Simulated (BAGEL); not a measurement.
# One shape, several levels: doublet [C5H8]+

We compute a comparison of 3 runs (ROHF/6-31G*, ROHF/cc-pVDZ, UHF/cc-pVDZ) of doublet [C5H8]+. 

Program for the calculation: BAGEL 1.2.2.

### 1 Starting point

The species is [C5H8]+ (13 atoms), meant as a doublet with charge +1. SMILES of the parent species: `C#CCCC`. Geometry: relaxed at PBE0-D4/def2-TZVP. This is one conformer, not always the lowest. That shape belongs to the parent species and isn't relaxed for this state.

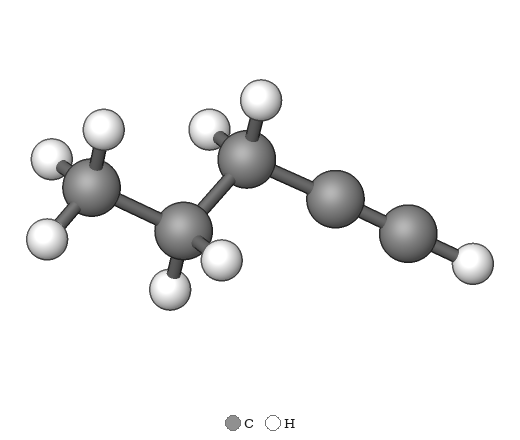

The structure, seen from a chosen angle (carbon grey, hydrogen white).

### 2 The energy at ROHF/6-31G(d) (density fitting with cc-pvqz-jkfit, spherical functions) (run 1)

hf.json reads:

```json
{ "bagel" : [

{
  "title" : "molecule",
  "basis" : "6-31gs.json",
  "df_basis" : "cc-pvqz-jkfit",
  "angstrom" : true,
  "geometry" : [
    { "atom" : "C", "xyz" : [      -1.818650,       2.129080,       1.128970 ] },
    { "atom" : "C", "xyz" : [      -0.979270,       1.284720,       0.974010 ] },
    { "atom" : "C", "xyz" : [       0.026640,       0.260190,       0.755460 ] },
    { "atom" : "C", "xyz" : [       0.031260,      -0.282980,      -0.673740 ] },
    { "atom" : "C", "xyz" : [       1.090680,      -1.351050,      -0.872650 ] },
    { "atom" : "H", "xyz" : [      -2.560710,       2.877980,       1.272330 ] },
    { "atom" : "H", "xyz" : [      -0.140860,      -0.562450,       1.460200 ] },
    { "atom" : "H", "xyz" : [       1.014260,       0.670720,       0.995280 ] },
    { "atom" : "H", "xyz" : [       0.194360,       0.547320,      -1.366660 ] },
    { "atom" : "H", "xyz" : [      -0.960120,      -0.684320,      -0.902290 ] },
    { "atom" : "H", "xyz" : [       1.083110,      -1.730000,      -1.896620 ] },
    { "atom" : "H", "xyz" : [       2.091530,      -0.958890,      -0.671170 ] },
    { "atom" : "H", "xyz" : [       0.927790,      -2.200340,      -0.203140 ] }
  ]
},

{ "title" : "rohf", "charge" : 1, "nopen" : 1 },

{ "title" : "print", "file" : "orbitals.molden", "orbitals" : true }

]}
```

The basis set 6-31G* is read from a file made from the Basis Set Exchange's data (not shown).

Run with:

```sh
$ BAGEL_NUM_THREADS=1 BAGEL hf.json > hf.out
```

The program printed:

```text
* using 1 threads per process

  ===============================================================
  ===============================================================

  *** Geometry ***

  { "atom" : "C", "xyz" : [     -3.436750,      4.023378,      2.133444 ] },
  { "atom" : "C", "xyz" : [     -1.850552,      2.427769,      1.840612 ] },
  { "atom" : "C", "xyz" : [      0.050342,      0.491688,      1.427612 ] },
  { "atom" : "C", "xyz" : [      0.059073,     -0.534755,     -1.273184 ] },
  { "atom" : "C", "xyz" : [      2.061086,     -2.553114,     -1.649070 ] },
  { "atom" : "H", "xyz" : [     -4.839041,      5.438594,      2.404355 ] },
  { "atom" : "H", "xyz" : [     -0.266187,     -1.062876,      2.759378 ] },
  { "atom" : "H", "xyz" : [      1.916674,      1.267477,      1.880807 ] },
  { "atom" : "H", "xyz" : [      0.367287,      1.034285,     -2.582613 ] },
  { "atom" : "H", "xyz" : [     -1.814364,     -1.293177,     -1.705081 ] },
  { "atom" : "H", "xyz" : [      2.046781,     -3.269226,     -3.584092 ] },
  { "atom" : "H", "xyz" : [      3.952419,     -1.812039,     -1.268327 ] },
  { "atom" : "H", "xyz" : [      1.753269,     -4.158040,     -0.383879 ] },

  Number of auxiliary basis functions:      938

  Since a DF basis is specified, we compute 2- and 3-index integrals:
    o Being stored without compression. Storage requirement is 0.055 GB

  Number of basis functions:       86
  Number of electrons      :       38

    * METHOD: MOLECULE                             1.13

  *** Open-shell HF ***

  === Nuclear Repulsion ===
   154.4508621891

      * DIIS with orbital gradients will be used.

  === ROHF iteration (6-31gs.json) ===
      0       -193.47840605          0.02641502           0.38
      1       -193.58871269          0.00822715           0.31
      2       -193.60358488          0.00373632           0.40
      3       -193.60704284          0.00153909           0.40
      4       -193.60835064          0.00052394           0.34
      5       -193.60856436          0.00020130           0.39
      6       -193.60859792          0.00004208           0.39
      7       -193.60860467          0.00001919           0.34
      8       -193.60860531          0.00001145           0.39
      9       -193.60860544          0.00000620           0.35
     10       -193.60860547          0.00000266           0.38
     11       -193.60860540          0.00000114           0.40
     12       -193.60860538          0.00000045           0.34
     13       -193.60860538          0.00000019           0.39
     14       -193.60860539          0.00000007           0.37
     15       -193.60860540          0.00000005           0.37
[... 22 lines of this table left out ...]
     38       -193.60860539          0.00000003           0.35
     39       -193.60860539          0.00000008           0.39
     40       -193.60860539          0.00000003           0.35
     41       -193.60860539          0.00000002           0.38
     42       -193.60860539          0.00000001           0.39
     43       -193.60860539          0.00000004           0.35
     44       -193.60860539          0.00000004           0.40
     45       -193.60860539          0.00000001           0.38
    * SCF iteration converged.

    * S^2 (ROHF) is 0.7500

    * Permanent dipole moment:
           (    1.455893,    -1.817487,    -1.202745) a.u.

    * METHOD: ROHF                                17.59

    * METHOD: PRINT                                0.01

  ===============================================================
```

Wall time 19 s (1 thread of Arm Neoverse V2, shared host); peak memory 0.2 GiB.

### 3 A single-point energy at ROHF/cc-pVDZ (density fitting with cc-pvqz-jkfit) (run 2)

job.json reads:

```json
{ "bagel": [

{
  "title": "molecule",
  "basis": "cc-pvdz.json",
  "df_basis": "cc-pvqz-jkfit",
  "angstrom": true,
  "geometry": [
    { "atom": "C", "xyz": [      -1.818650,       2.129080,       1.128970 ] },
    { "atom": "C", "xyz": [      -0.979270,       1.284720,       0.974010 ] },
    { "atom": "C", "xyz": [       0.026640,       0.260190,       0.755460 ] },
    { "atom": "C", "xyz": [       0.031260,      -0.282980,      -0.673740 ] },
    { "atom": "C", "xyz": [       1.090680,      -1.351050,      -0.872650 ] },
    { "atom": "H", "xyz": [      -2.560710,       2.877980,       1.272330 ] },
    { "atom": "H", "xyz": [      -0.140860,      -0.562450,       1.460200 ] },
    { "atom": "H", "xyz": [       1.014260,       0.670720,       0.995280 ] },
    { "atom": "H", "xyz": [       0.194360,       0.547320,      -1.366660 ] },
    { "atom": "H", "xyz": [      -0.960120,      -0.684320,      -0.902290 ] },
    { "atom": "H", "xyz": [       1.083110,      -1.730000,      -1.896620 ] },
    { "atom": "H", "xyz": [       2.091530,      -0.958890,      -0.671170 ] },
    { "atom": "H", "xyz": [       0.927790,      -2.200340,      -0.203140 ] }
  ]
},

{
  "title": "rohf",
  "charge": 1,
  "nopen": 1
},

{
  "title": "print",
  "file": "orbitals.molden",
  "orbitals": true
}

]}
```

The basis set cc-pVDZ is read from a file made from the Basis Set Exchange's data (not shown).

Run with:

```sh
$ BAGEL_NUM_THREADS=1 BAGEL job.json > job.out
```

The program printed:

```text
* using 1 threads per process

  ===============================================================
  ===============================================================

  *** Geometry ***

  { "atom" : "C", "xyz" : [     -3.436750,      4.023378,      2.133444 ] },
  { "atom" : "C", "xyz" : [     -1.850552,      2.427769,      1.840612 ] },
  { "atom" : "C", "xyz" : [      0.050342,      0.491688,      1.427612 ] },
  { "atom" : "C", "xyz" : [      0.059073,     -0.534755,     -1.273184 ] },
  { "atom" : "C", "xyz" : [      2.061086,     -2.553114,     -1.649070 ] },
  { "atom" : "H", "xyz" : [     -4.839041,      5.438594,      2.404355 ] },
  { "atom" : "H", "xyz" : [     -0.266187,     -1.062876,      2.759378 ] },
  { "atom" : "H", "xyz" : [      1.916674,      1.267477,      1.880807 ] },
  { "atom" : "H", "xyz" : [      0.367287,      1.034285,     -2.582613 ] },
  { "atom" : "H", "xyz" : [     -1.814364,     -1.293177,     -1.705081 ] },
  { "atom" : "H", "xyz" : [      2.046781,     -3.269226,     -3.584092 ] },
  { "atom" : "H", "xyz" : [      3.952419,     -1.812039,     -1.268327 ] },
  { "atom" : "H", "xyz" : [      1.753269,     -4.158040,     -0.383879 ] },

  Number of auxiliary basis functions:      938

  Since a DF basis is specified, we compute 2- and 3-index integrals:
    o Being stored without compression. Storage requirement is 0.091 GB

  Number of basis functions:      110
  Number of electrons      :       38

    * METHOD: MOLECULE                             1.25

  *** Open-shell HF ***

  === Nuclear Repulsion ===
   154.4508621891

      * DIIS with orbital gradients will be used.

  === ROHF iteration (cc-pvdz.json) ===
      0       -193.45259811          0.02288807           0.52
      1       -193.59527217          0.00882178           0.51
      2       -193.61551023          0.00439231           0.50
      3       -193.62041135          0.00139476           0.52
      4       -193.62205049          0.00045406           0.47
      5       -193.62230580          0.00018025           0.52
      6       -193.62234677          0.00004137           0.48
      7       -193.62235797          0.00001483           0.53
      8       -193.62235900          0.00000870           0.48
      9       -193.62235919          0.00000441           0.55
     10       -193.62235918          0.00000249           0.49
     11       -193.62235917          0.00000095           0.55
     12       -193.62235915          0.00000028           0.50
     13       -193.62235914          0.00000012           0.54
     14       -193.62235915          0.00000006           0.49
     15       -193.62235915          0.00000004           0.54
[... 31 lines of this table left out ...]
     47       -193.62235915          0.00000006           0.53
     48       -193.62235914          0.00000013           0.48
     49       -193.62235915          0.00000004           0.53
     50       -193.62235914          0.00000010           0.47
     51       -193.62235915          0.00000002           0.53
     52       -193.62235914          0.00000014           0.48
     53       -193.62235915          0.00000002           0.53
     54       -193.62235915          0.00000001           0.49
    * SCF iteration converged.

    * S^2 (ROHF) is 0.7500

    * Permanent dipole moment:
           (    1.420558,    -1.773830,    -1.174176) a.u.

    * METHOD: ROHF                                28.53

    * METHOD: PRINT                                0.02

  ===============================================================
```

It took 30 s on 1 thread of Arm Neoverse V2, shared host; peak memory 0.26 GiB.

### 4 The energy at UHF/cc-pVDZ (density fitting with cc-pvqz-jkfit) (run 3)

input.json reads:

```json
{ "bagel": [

{
  "title": "molecule",
  "basis": "cc-pvdz.json",
  "df_basis": "cc-pvqz-jkfit",
  "angstrom": true,
  "geometry": [
    { "atom": "C", "xyz": [      -1.818650,       2.129080,       1.128970 ] },
    { "atom": "C", "xyz": [      -0.979270,       1.284720,       0.974010 ] },
    { "atom": "C", "xyz": [       0.026640,       0.260190,       0.755460 ] },
    { "atom": "C", "xyz": [       0.031260,      -0.282980,      -0.673740 ] },
    { "atom": "C", "xyz": [       1.090680,      -1.351050,      -0.872650 ] },
    { "atom": "H", "xyz": [      -2.560710,       2.877980,       1.272330 ] },
    { "atom": "H", "xyz": [      -0.140860,      -0.562450,       1.460200 ] },
    { "atom": "H", "xyz": [       1.014260,       0.670720,       0.995280 ] },
    { "atom": "H", "xyz": [       0.194360,       0.547320,      -1.366660 ] },
    { "atom": "H", "xyz": [      -0.960120,      -0.684320,      -0.902290 ] },
    { "atom": "H", "xyz": [       1.083110,      -1.730000,      -1.896620 ] },
    { "atom": "H", "xyz": [       2.091530,      -0.958890,      -0.671170 ] },
    { "atom": "H", "xyz": [       0.927790,      -2.200340,      -0.203140 ] }
  ]
},

{ "title": "uhf", "charge": 1, "nopen": 1 },

{ "title": "print", "file": "orbitals.molden", "orbitals": true }

]}
```

The basis set cc-pVDZ is read from a file made from the Basis Set Exchange's data (not shown).

Run with:

```sh
$ BAGEL_NUM_THREADS=1 BAGEL input.json > input.out
```

The program printed:

```text
* using 1 threads per process

  ===============================================================
  ===============================================================

  *** Geometry ***

  { "atom" : "C", "xyz" : [     -3.436750,      4.023378,      2.133444 ] },
  { "atom" : "C", "xyz" : [     -1.850552,      2.427769,      1.840612 ] },
  { "atom" : "C", "xyz" : [      0.050342,      0.491688,      1.427612 ] },
  { "atom" : "C", "xyz" : [      0.059073,     -0.534755,     -1.273184 ] },
  { "atom" : "C", "xyz" : [      2.061086,     -2.553114,     -1.649070 ] },
  { "atom" : "H", "xyz" : [     -4.839041,      5.438594,      2.404355 ] },
  { "atom" : "H", "xyz" : [     -0.266187,     -1.062876,      2.759378 ] },
  { "atom" : "H", "xyz" : [      1.916674,      1.267477,      1.880807 ] },
  { "atom" : "H", "xyz" : [      0.367287,      1.034285,     -2.582613 ] },
  { "atom" : "H", "xyz" : [     -1.814364,     -1.293177,     -1.705081 ] },
  { "atom" : "H", "xyz" : [      2.046781,     -3.269226,     -3.584092 ] },
  { "atom" : "H", "xyz" : [      3.952419,     -1.812039,     -1.268327 ] },
  { "atom" : "H", "xyz" : [      1.753269,     -4.158040,     -0.383879 ] },

  Number of auxiliary basis functions:      938

  Since a DF basis is specified, we compute 2- and 3-index integrals:
    o Being stored without compression. Storage requirement is 0.091 GB

  Number of basis functions:      110
  Number of electrons      :       38

    * METHOD: MOLECULE                             1.28

  *** Open-shell HF ***

  === Nuclear Repulsion ===
   154.4508621891

      * DIIS with orbital gradients will be used.

  === UHF iteration (cc-pvdz.json) ===
      0       -193.45259811          0.02288807           0.54
      1       -193.59827510          0.00878172           0.51
      2       -193.61801117          0.00434240           0.54
      3       -193.62259043          0.00135180           0.51
      4       -193.62434304          0.00049296           0.56
      5       -193.62466041          0.00023264           0.49
      6       -193.62475173          0.00005325           0.53
      7       -193.62475956          0.00001902           0.53
      8       -193.62476195          0.00000807           0.52
      9       -193.62476370          0.00000217           0.51
     10       -193.62476447          0.00000168           0.48
     11       -193.62476490          0.00000180           0.51
     12       -193.62476488          0.00000180           0.47
     13       -193.62476489          0.00000179           0.52
     14       -193.62476499          0.00000177           0.49
     15       -193.62476593          0.00000147           0.52
[... 29 lines of this table left out ...]
     45       -193.62476768          0.00000002           0.53
     46       -193.62476768          0.00000002           0.47
     47       -193.62476768          0.00000005           0.53
     48       -193.62476768          0.00000003           0.49
     49       -193.62476768          0.00000003           0.53
     50       -193.62476768          0.00000001           0.48
     51       -193.62476768          0.00000002           0.53
     52       -193.62476768          0.00000001           0.49
    * SCF iteration converged.

    * S^2 (UHF) is 0.7558

    * Permanent dipole moment:
           (    1.415094,    -1.768339,    -1.173144) a.u.

    * METHOD: UHF                                 27.43

    * METHOD: PRINT                                0.02

  ===============================================================
```

Wall time 29 s (1 thread of Arm Neoverse V2, shared host); peak memory 0.26 GiB.

### 5 All runs side by side

```
run                                                                  level  energy (Eh)   ⟨S²⟩  wall time
  1  ROHF/6-31G* (density fitting with cc-pvqz-jkfit, spherical functions)  -193.608605  0.750       19 s
  2                      ROHF/cc-pVDZ (density fitting with cc-pvqz-jkfit)  -193.622359  0.750       30 s
  3                       UHF/cc-pVDZ (density fitting with cc-pvqz-jkfit)  -193.624768  0.756       29 s
```

### 6 Summary of results

```
           quantity          value
run 3: total energy  -193.62477 Eh
        run 3: ⟨S²⟩          0.756
```

**Reading.** Over the runs the total energy spans 0.440 eV. All runs together took 78 s, the longest 30 s.
